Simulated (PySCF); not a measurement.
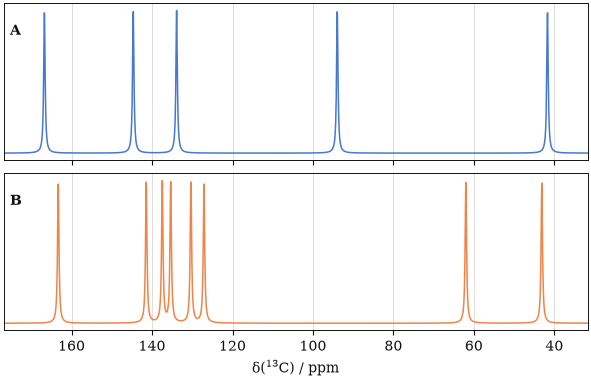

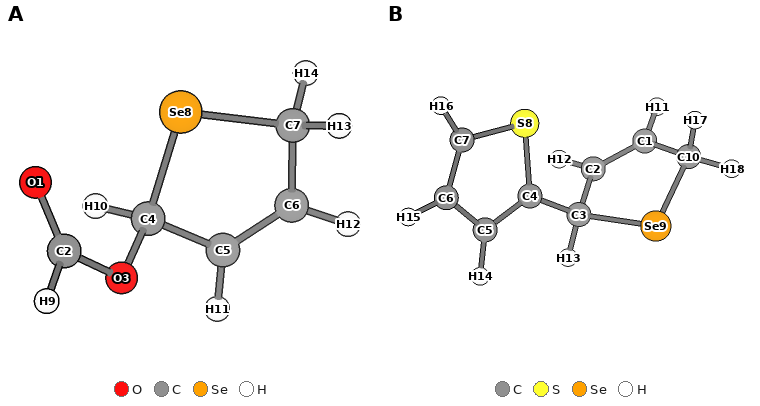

Related molecules: A is C₅H₆O₂Se, SMILES O=CO[C@@H]1C=CC[Se]1; B is C₈H₈SSe, SMILES C1=C[C@H](c2cccs2)[Se]C1. GIAO ¹³C shifts against TMS, PBE0/pcSseg-1 with PySCF, at a GFN2-xTB geometry (no frequency check); fully decoupled, line heights follow the number of nuclei within a panel, widths are arbitrary (no quadrupolar broadening); values of one conformer, averaged over methyl-type rotors and exact or near symmetry; other conformers aren't averaged in.

Assign the ¹³C signals of each molecule.

Answer. A: 166.8 (C2); 144.7 (C6); 133.9 (C5); 94.0 (C4); 41.7 (C7)
B: 163.3 (C4); 141.4 (C2); 137.4 (C1); 135.4 (C7); 130.3 (C6); 127.1 (C5); 62.0 (C3); 43.1 (C10)

Caveats, for all or some of the runs: relativity, spin-orbit coupling included, is left out, which matters for Se nuclei and their neighbours; the tight-binding geometry is rougher than a DFT one and adds to the error.

Timing: of two timed runs behind this (PBE0/pcSseg-1 NMR shielding; inputs of 14 to 18 atoms), the shorter took 30 s of wall time and the longer 62 s, on one thread (processor not recorded).
